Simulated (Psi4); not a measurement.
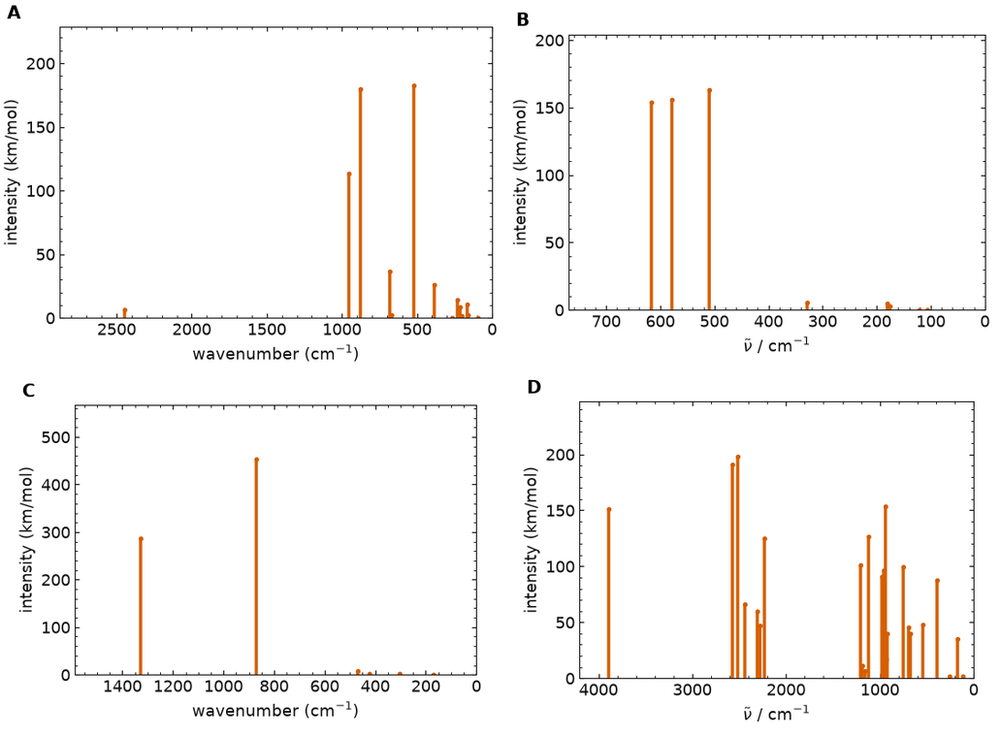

Unscaled harmonic wavenumbers and double-harmonic intensities, PBE0/def2-TZVP (dispersion D4), Psi4 1.11, at a geometry relaxed at this level, isolated molecule. Modes within 2 cm⁻¹ of each other count as one line, with their intensities summed.

Which panel belongs to which molecule?
1. BSiH₇O, SMILES [BH3-][OH+][SiH3]
2. BBr₂F, SMILES FB(Br)Br
3. SiH₂Se₂F₂, SMILES F[Si](F)([SeH])[SeH]
4. SiBr₂Cl₂, SMILES Cl[Si](Cl)(Br)Br

A: 3 (most intense lines at 519.8, 878.7 and 955.4 cm⁻¹)
B: 4 (most intense lines at 510.0, 578.2 and 616.2 cm⁻¹)
C: 2 (most intense lines at 870.7 and 1327.4 cm⁻¹)
D: 1 (most intense lines at 2513.2, 2570.2 and 943.0 cm⁻¹)

Timing: 4 timed runs behind this (inputs of 4 to 10 atoms) took 10 to 27 min of wall time each, on 2 threads of Intel Xeon at 2.5 GHz (Skylake/Cascade Lake). The hosts were shared with other jobs, which can slow a run.
